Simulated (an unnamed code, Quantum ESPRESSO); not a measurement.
# Complex bands of MgF2, fluorite type, lattice constant set to 4.905 Å, part 2 of 4

How good a tunnel barrier is MgF2, fluorite type, lattice constant set to 4.905 Å?

Quantum ESPRESSO 7.5; plane-wave DFT, LDA, PseudoDojo norm-conserving pseudopotentials; cross-check by the unnamed code with PAW datasets.

So far. Step 2 (Ground state): The run needed 7 iterations to bring the estimated error under 1e-09 Ry.

The structure was built from a prototype and need not be the compound's stable phase.

## Step 3: Complex bands with pwcond.x

Level of this step: complex band structure by pwcond; plane-wave DFT, LDA, PseudoDojo norm-conserving pseudopotentials (Quantum ESPRESSO).

ikind = 0 solves one period of the crystal for all kz, real and complex, at each energy and k across. ewind and epsproj trim the two-dimensional plane-wave basis; nz1 sets the subslabs.

File cbs.in:

```
&inputcond
  outdir = './out'
  prefixl = 'scf'
  band_file = 'cbs'
  ikind = 0
  ewind = 4.0
  epsproj = 1e-05
  nz1 = 7
  energy0 = 9.9
  denergy = -0.3
/
4
  0.00000000 0.00000000 1.00000000
  0.50000000 0.00000000 1.00000000
  0.50000000 0.50000000 1.00000000
  0.25000000 0.00000000 1.00000000
41
```

Started as:

```sh
OMP_NUM_THREADS=1 mpirun -n 2 pwcond.x -in cbs.in > cbs.out
```

Output:

```text
[banner, memory and clock lines left out]
Program PWCOND v.7.5 starts

          URL

     ./out/scf.save/

     IMPORTANT: XC functional enforced from input :
     Exchange-correlation= PW
                           (   1   4   0   0   0   0   0)
     Any further DFT definition will be discarded
     Please, verify this is what you really want

     Reading collected, re-writing distributed wavefunctions

===== INPUT FILE containing the left lead =====

     GEOMETRY:

     lattice parameter (alat)  =       6.5542  a.u.
     the volume                =     398.1838 (a.u.)^3
     the cross section         =      42.9582 (a.u.)^2
     l of the unit cell        =       1.4142 (alat)
     number of atoms/cell      =            6
     number of atomic types    =            2

     crystal axes: (cart. coord. in units of alat)
               a(1) = (  1.0000  0.0000  0.0000 )
               a(2) = (  0.0000  1.0000  0.0000 )
               a(3) = (  0.0000  0.0000  1.4142 )

   Cartesian axes

     site n.     atom                  positions (alat units)
          1        Mg     tau(  1)=(  0.0000  0.0000  1.4142  )
          2        F      tau(  2)=(  0.5000  0.0000  0.3536  )
          3        F      tau(  3)=(  0.0000  0.5000  0.3536  )
          4        Mg     tau(  4)=(  0.5000  0.5000  0.7071  )
          5        F      tau(  5)=(  0.5000  0.0000  1.0607  )
          6        F      tau(  6)=(  0.0000  0.5000  1.0607  )

     nr1s                      =           40
     nr2s                      =           40
     nr3s                      =           54
     nr1sx                     =           40
     nr2sx                     =           40
     nr3sx                     =           54
     nr1                       =           40
     nr2                       =           40
     nr3                       =           54
     nr1x                      =           40
     nr2x                      =           40
     nr3x                      =           54

 _______________________________
  Radii of nonlocal spheres:

     type       ibeta     ang. mom.          radius (alat units)
       Mg         1         0                    0.1755
       Mg         2         0                    0.1755
       Mg         3         1                    0.2350
       Mg         4         1                    0.2365
       F          1         0                    0.1968
       F          2         0                    0.1983
       F          3         1                    0.2197
       F          4         1                    0.2228
       F          5         2                    0.2456
----- General information -----

----- Complex band structure calculation -----

     nrx                       =           40
     nry                       =           40
     nz1                       =            7

     energy0               =         9.9E+00
     denergy               =        -3.0E-01
     nenergy               =         41
     ecut2d                =         7.6E+01
     ewind                 =         4.0E+00
     epsproj               =         1.0E-05

     number of k_|| points=    4
                       cryst. coord.
        k(    1) = (   0.0000000   0.0000000), wk =   0.2500000
        k(    2) = (   0.5000000   0.0000000), wk =   0.2500000
        k(    3) = (   0.5000000   0.5000000), wk =   0.2500000
        k(    4) = (   0.2500000   0.0000000), wk =   0.2500000
----- Information about left lead -----

     nocros                   =            8
     noins                    =           60
     norb                     =           76
     norbf                    =           76
     nrz                      =           54

      iorb      type   ibeta   ang. mom.   m       position (alat)
        1        1       1        0        1   taunew(   1)=(  0.0000  0.0000  0.0000)
        2        1       2        0        1   taunew(   2)=(  0.0000  0.0000  0.0000)
        3        1       3        1        1   taunew(   3)=(  0.0000  0.0000  0.0000)
        4        1       3        1        2   taunew(   4)=(  0.0000  0.0000  0.0000)
        5        1       3        1        3   taunew(   5)=(  0.0000  0.0000  0.0000)
        6        1       4        1        1   taunew(   6)=(  0.0000  0.0000  0.0000)
        7        1       4        1        2   taunew(   7)=(  0.0000  0.0000  0.0000)
        8        1       4        1        3   taunew(   8)=(  0.0000  0.0000  0.0000)
        9        2       1        0        1   taunew(   9)=(  0.5000  0.0000  0.3536)
       10        2       2        0        1   taunew(  10)=(  0.5000  0.0000  0.3536)
       11        2       3        1        1   taunew(  11)=(  0.5000  0.0000  0.3536)
       12        2       3        1        2   taunew(  12)=(  0.5000  0.0000  0.3536)
       13        2       3        1        3   taunew(  13)=(  0.5000  0.0000  0.3536)
       14        2       4        1        1   taunew(  14)=(  0.5000  0.0000  0.3536)
       15        2       4        1        2   taunew(  15)=(  0.5000  0.0000  0.3536)
       16        2       4        1        3   taunew(  16)=(  0.5000  0.0000  0.3536)
       17        2       5        2        1   taunew(  17)=(  0.5000  0.0000  0.3536)
       18        2       5        2        2   taunew(  18)=(  0.5000  0.0000  0.3536)
       19        2       5        2        3   taunew(  19)=(  0.5000  0.0000  0.3536)
       20        2       5        2        4   taunew(  20)=(  0.5000  0.0000  0.3536)
       21        2       5        2        5   taunew(  21)=(  0.5000  0.0000  0.3536)
       22        2       1        0        1   taunew(  22)=(  0.0000  0.5000  0.3536)
       23        2       2        0        1   taunew(  23)=(  0.0000  0.5000  0.3536)
       24        2       3        1        1   taunew(  24)=(  0.0000  0.5000  0.3536)
       25        2       3        1        2   taunew(  25)=(  0.0000  0.5000  0.3536)
       26        2       3        1        3   taunew(  26)=(  0.0000  0.5000  0.3536)
       27        2       4        1        1   taunew(  27)=(  0.0000  0.5000  0.3536)
       28        2       4        1        2   taunew(  28)=(  0.0000  0.5000  0.3536)
       29        2       4        1        3   taunew(  29)=(  0.0000  0.5000  0.3536)
       30        2       5        2        1   taunew(  30)=(  0.0000  0.5000  0.3536)
       31        2       5        2        2   taunew(  31)=(  0.0000  0.5000  0.3536)
       32        2       5        2        3   taunew(  32)=(  0.0000  0.5000  0.3536)
       33        2       5        2        4   taunew(  33)=(  0.0000  0.5000  0.3536)
       34        2       5        2        5   taunew(  34)=(  0.0000  0.5000  0.3536)
[...]
71        1       3        1        1   taunew(  71)=(  0.0000  0.0000  1.4142)
       72        1       3        1        2   taunew(  72)=(  0.0000  0.0000  1.4142)
       73        1       3        1        3   taunew(  73)=(  0.0000  0.0000  1.4142)
       74        1       4        1        1   taunew(  74)=(  0.0000  0.0000  1.4142)
       75        1       4        1        2   taunew(  75)=(  0.0000  0.0000  1.4142)
       76        1       4        1        3   taunew(  76)=(  0.0000  0.0000  1.4142)
    k slab    z(k)  z(k+1)     crossing(iorb=1,norb)
    1   0.0000 0.0262 0.0262   1111111100000000000000000000000000000000000000000000000000000000000000000000
    2   0.0262 0.0524 0.0262   1111111100000000000000000000000000000000000000000000000000000000000000000000
    3   0.0524 0.0786 0.0262   1111111100000000000000000000000000000000000000000000000000000000000000000000
    4   0.0786 0.1048 0.0262   1111111100000000000000000000000000000000000000000000000000000000000000000000
    5   0.1048 0.1309 0.0262   1111111100000111111110000011111111000000000000000000000000000000000000000000
    6   0.1309 0.1571 0.0262   1111111111111111111111111111111111000000000000000000000000000000000000000000
    7   0.1571 0.1833 0.0262   1111111111111111111111111111111111000000000000000000000000000000000000000000
    8   0.1833 0.2095 0.0262   0011111111111111111111111111111111000000000000000000000000000000000000000000
    9   0.2095 0.2357 0.0262   0011111111111111111111111111111111000000000000000000000000000000000000000000
   10   0.2357 0.2619 0.0262   0000011111111111111111111111111111000000000000000000000000000000000000000000
   11   0.2619 0.2881 0.0262   0000000011111111111111111111111111000000000000000000000000000000000000000000
   12   0.2881 0.3143 0.0262   0000000011111111111111111111111111000000000000000000000000000000000000000000
   13   0.3143 0.3405 0.0262   0000000011111111111111111111111111000000000000000000000000000000000000000000
   14   0.3405 0.3666 0.0262   0000000011111111111111111111111111000000000000000000000000000000000000000000
   15   0.3666 0.3928 0.0262   0000000011111111111111111111111111000000000000000000000000000000000000000000
   16   0.3928 0.4190 0.0262   0000000011111111111111111111111111000000000000000000000000000000000000000000
   17   0.4190 0.4452 0.0262   0000000011111111111111111111111111000000000000000000000000000000000000000000
   18   0.4452 0.4714 0.0262   0000000011111111111111111111111111000001110000000000000000000000000000000000
   19   0.4714 0.4976 0.0262   0000000011111111111111111111111111001111110000000000000000000000000000000000
   20   0.4976 0.5238 0.0262   0000000011111111111111111111111111001111110000000000000000000000000000000000
   21   0.5238 0.5500 0.0262   0000000011111111111111111111111111111111110000000000000000000000000000000000
   22   0.5500 0.5762 0.0262   0000000011111111111111111111111111111111110000000000000000000000000000000000
   23   0.5762 0.6024 0.0262   0000000000000111111110000011111111111111110000000000000000000000000000000000
   24   0.6024 0.6285 0.0262   0000000000000000000000000000000000111111110000000000000000000000000000000000
   25   0.6285 0.6547 0.0262   0000000000000000000000000000000000111111110000000000000000000000000000000000
   26   0.6547 0.6809 0.0262   0000000000000000000000000000000000111111110000000000000000000000000000000000
   27   0.6809 0.7071 0.0262   0000000000000000000000000000000000111111110000000000000000000000000000000000
   28   0.7071 0.7333 0.0262   0000000000000000000000000000000000111111110000000000000000000000000000000000
   29   0.7333 0.7595 0.0262   0000000000000000000000000000000000111111110000000000000000000000000000000000
   30   0.7595 0.7857 0.0262   0000000000000000000000000000000000111111110000000000000000000000000000000000
   31   0.7857 0.8119 0.0262   0000000000000000000000000000000000111111110000000000000000000000000000000000
   32   0.8119 0.8381 0.0262   0000000000000000000000000000000000111111110000011111111000001111111100000000
   33   0.8381 0.8642 0.0262   0000000000000000000000000000000000111111111111111111111111111111111100000000
   34   0.8642 0.8904 0.0262   0000000000000000000000000000000000111111111111111111111111111111111100000000
   35   0.8904 0.9166 0.0262   0000000000000000000000000000000000001111111111111111111111111111111100000000
   36   0.9166 0.9428 0.0262   0000000000000000000000000000000000001111111111111111111111111111111100000000
   37   0.9428 0.9690 0.0262   0000000000000000000000000000000000000001111111111111111111111111111100000000
   38   0.9690 0.9952 0.0262   0000000000000000000000000000000000000000001111111111111111111111111100000000
   39   0.9952 1.0214 0.0262   0000000000000000000000000000000000000000001111111111111111111111111100000000
   40   1.0214 1.0476 0.0262   0000000000000000000000000000000000000000001111111111111111111111111100000000
   41   1.0476 1.0738 0.0262   0000000000000000000000000000000000000000001111111111111111111111111100000000
   42   1.0738 1.0999 0.0262   0000000000000000000000000000000000000000001111111111111111111111111100000000
   43   1.0999 1.1261 0.0262   0000000000000000000000000000000000000000001111111111111111111111111100000000
   44   1.1261 1.1523 0.0262   0000000000000000000000000000000000000000001111111111111111111111111100000000
   45   1.1523 1.1785 0.0262   0000000000000000000000000000000000000000001111111111111111111111111100000111
   46   1.1785 1.2047 0.0262   0000000000000000000000000000000000000000001111111111111111111111111100111111
   47   1.2047 1.2309 0.0262   0000000000000000000000000000000000000000001111111111111111111111111100111111
   48   1.2309 1.2571 0.0262   0000000000000000000000000000000000000000001111111111111111111111111111111111
   49   1.2571 1.2833 0.0262   0000000000000000000000000000000000000000001111111111111111111111111111111111
   50   1.2833 1.3095 0.0262   0000000000000000000000000000000000000000000000011111111000001111111111111111
   51   1.3095 1.3356 0.0262   0000000000000000000000000000000000000000000000000000000000000000000011111111
   52   1.3356 1.3618 0.0262   0000000000000000000000000000000000000000000000000000000000000000000011111111
   53   1.3618 1.3880 0.0262   0000000000000000000000000000000000000000000000000000000000000000000011111111
   54   1.3880 1.4142 0.0262   0000000000000000000000000000000000000000000000000000000000000000000011111111
 ngper, shell number =          261          38
 ngper, n2d =          261         116
---  E-Ef =    9.9000000  k =    0.0000000   0.0000000
---  ie =          1  ik =          1
 Nchannels of the left tip =            1
 Right moving states:
   k1(2pi/a)   k2(2pi/a)   E-Ef (eV)
  -0.3160376   0.0000000   9.9000000
 Left moving states:
   k1(2pi/a)   k2(2pi/a)   E-Ef (eV)
   0.3160376   0.0000000   9.9000000

---  E-Ef =    9.6000000  k =    0.0000000   0.0000000
---  ie =          2  ik =          1
 Nchannels of the left tip =            1
 Right moving states:
   k1(2pi/a)   k2(2pi/a)   E-Ef (eV)
  -0.3554239  -0.0000000   9.6000000
 Left moving states:
   k1(2pi/a)   k2(2pi/a)   E-Ef (eV)
   0.3554239  -0.0000000   9.6000000
[... further energies and points left out ...]
---  E-Ef =   -1.8000000  k =    0.2500000   0.0000000
---  ie =         40  ik =          4
 Nchannels of the left tip =            2
 Right moving states:
   k1(2pi/a)   k2(2pi/a)   E-Ef (eV)
  -0.3045556  -0.0000000  -1.8000000
   0.4677872  -0.0000000  -1.8000000
 Left moving states:
   k1(2pi/a)   k2(2pi/a)   E-Ef (eV)
   0.3045556   0.0000000  -1.8000000
  -0.4677872  -0.0000000  -1.8000000

---  E-Ef =   -2.1000000  k =    0.2500000   0.0000000
---  ie =         41  ik =          4
 Nchannels of the left tip =            2
 Right moving states:
   k1(2pi/a)   k2(2pi/a)   E-Ef (eV)
  -0.3708188  -0.0000000  -2.1000000
   0.3974176   0.0000000  -2.1000000
 Left moving states:
   k1(2pi/a)   k2(2pi/a)   E-Ef (eV)
   0.3708188   0.0000000  -2.1000000
  -0.3974176  -0.0000000  -2.1000000

Note: The following floating-point exceptions are signalling: IEEE_UNDERFLOW_FLAG IEEE_DENORMAL
Note: The following floating-point exceptions are signalling: IEEE_UNDERFLOW_FLAG IEEE_DENORMAL
```

Read from the output:

| Quantity | Value |
| --- | --- |
| peak of the smallest κ at the zone centre | 0.448 Å⁻¹ |
| energy of the peak at the zone centre | 3 eV |
| peak of the smallest κ at (1/4, 0) | 0.526 Å⁻¹ |

K across = (0, 0) in the cell's reciprocal vectors; values within 0.0025 1/Å of each other count once, columns are sorted by size at each energy, a dash where no further value was kept. Table of Im kz of the slowest decaying states by energy, zero at the highest filled level of the SCF mesh:

```
energy (eV)  decay 1 (Å⁻¹)  decay 2 (Å⁻¹)  decay 3 (Å⁻¹)
      -2.10          0.647           1.28           1.75
      -1.50          0.801           1.06           1.71
      -0.60          0.097          0.932           1.66
       0.00          0.264          0.722          0.983
       0.60          0.335          0.343           1.01
       1.50          0.411            0.5           1.05
       2.10          0.436           0.57           1.07
       2.70          0.447          0.623           1.07
       3.60           0.44          0.684           1.07
       4.20          0.418          0.715           1.07
       5.10          0.348           0.75           1.06
       5.70          0.259          0.768           1.04
       6.30          0.781           1.03           1.11
       7.20          0.795              1           1.01
       7.80          0.801          0.939          0.976
       8.40          0.804          0.856          0.949
       9.30          0.709          0.803          0.902
       9.90          0.587            0.8          0.866
```

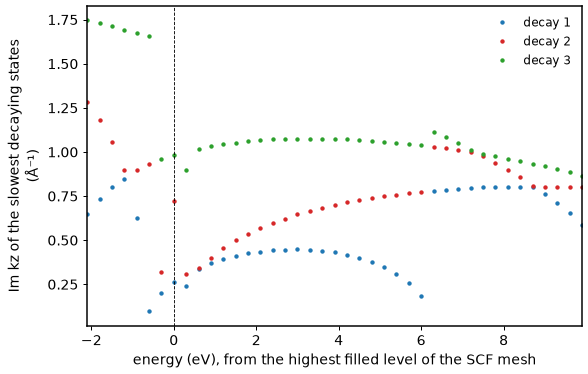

Im kz of the slowest decaying states, plotted against energy.

K across = (0, 0) in the cell's reciprocal vectors. Re kz of states that move upwards against energy, zero at the highest filled level of the SCF mesh:

```
energy (eV)  channel 1 (Å⁻¹)  channel 2 (Å⁻¹)  channel 3 (Å⁻¹)
      -2.10           -0.456            0.448                -
      -1.20           -0.558           -0.255                -
      -0.30           -0.259                -                -
       0.00          -0.0418                -                -
       0.60                -                -                -
       1.50                -                -                -
       2.40                -                -                -
       3.30                -                -                -
       4.50                -                -                -
       5.40                -                -                -
       6.30           0.0539                -                -
       7.20            0.373                -                -
       8.10            0.559                -                -
       9.00           -0.558                -                -
       9.90           -0.405                -                -
```

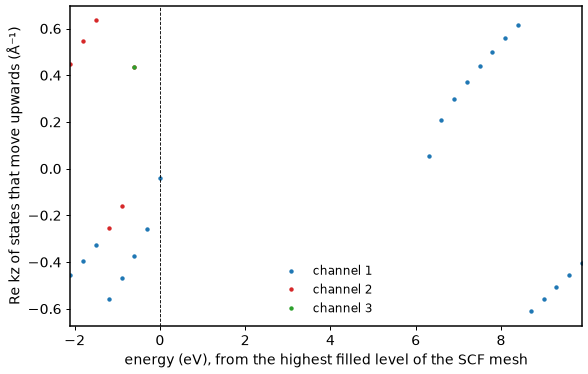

Re kz of states that move upwards, plotted against energy.

K across = (1/2, 0) in the cell's reciprocal vectors; values within 0.0025 1/Å of each other count once, columns are sorted by size at each energy, a dash where no further value was kept. Im kz of the slowest decaying states against energy, zero at the highest filled level of the SCF mesh:

```
energy (eV)  decay 1 (Å⁻¹)  decay 2 (Å⁻¹)  decay 3 (Å⁻¹)
      -2.10          0.034           2.15              -
      -1.50          0.375          0.388          0.495
      -0.60          0.776          0.831              -
       0.00          0.237          0.871              -
       0.60          0.373          0.938              -
       1.50          0.489           1.00              -
       2.10          0.541           1.03              -
       2.70          0.579           1.06              -
       3.60           0.62           1.08              -
       4.20          0.639           1.09              -
       5.10          0.654           1.09           1.20
       5.70          0.656           1.09              -
       6.30          0.652           1.09              -
       7.20           0.63           1.08              -
       7.80          0.603           1.07              -
       8.40          0.559           1.06              -
       9.30          0.437           1.04              -
       9.90          0.256          0.259           1.02
```

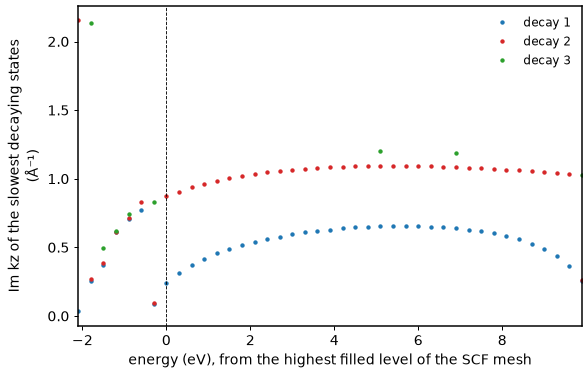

Im kz of the slowest decaying states against energy.

K across = (1/2, 1/2) in the cell's reciprocal vectors; values within 0.0025 1/Å of each other count once, columns are sorted by size at each energy, a dash where no further value was kept. Im kz of the slowest decaying states against energy, zero at the highest filled level of the SCF mesh:

```
energy (eV)  decay 1 (Å⁻¹)  decay 2 (Å⁻¹)  decay 3 (Å⁻¹)
      -2.10          0.655           1.33           1.33
      -1.20          0.759           1.04           1.04
      -0.30          0.097           0.82           2.21
       0.00          0.241          0.834           2.19
       0.60          0.379          0.826          0.835
       1.50          0.496          0.873           1.12
       2.40          0.569          0.878           1.26
       3.30          0.618          0.872           1.34
       4.50          0.657          0.849           1.42
       5.40           0.67          0.821           1.45
       6.30          0.673          0.783           1.47
       7.20          0.663          0.735           1.48
       8.10          0.641          0.672           1.49
       9.00           0.59          0.604           1.49
       9.90          0.471          0.548           1.48
```

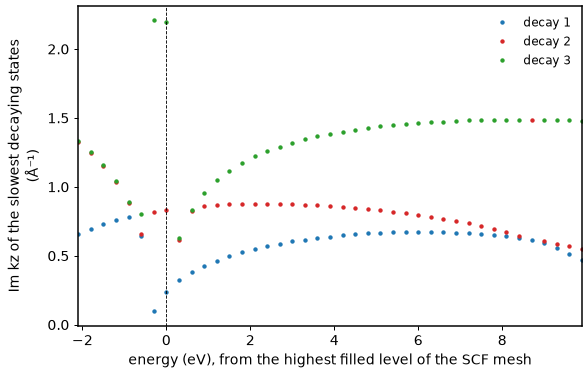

Im kz of the slowest decaying states, plotted against energy.

[end of part 2 of 4]

[Logs are printed without paths, hosts, clocks, repeated set-up lines and the standing remarks that a program may print on its own settings, such as how far it seeks lower states.]

[Hosts, paths, dates, database ids (printed as entryN), source tags and the programs' standing remarks are cut or masked in the printed files.]

[Maps of the electrostatic potential energy from the unnamed code leave out the sawtooth potential of an applied field or a dipole correction, so their vacuum need not be flat; planar profiles and work functions include it.]
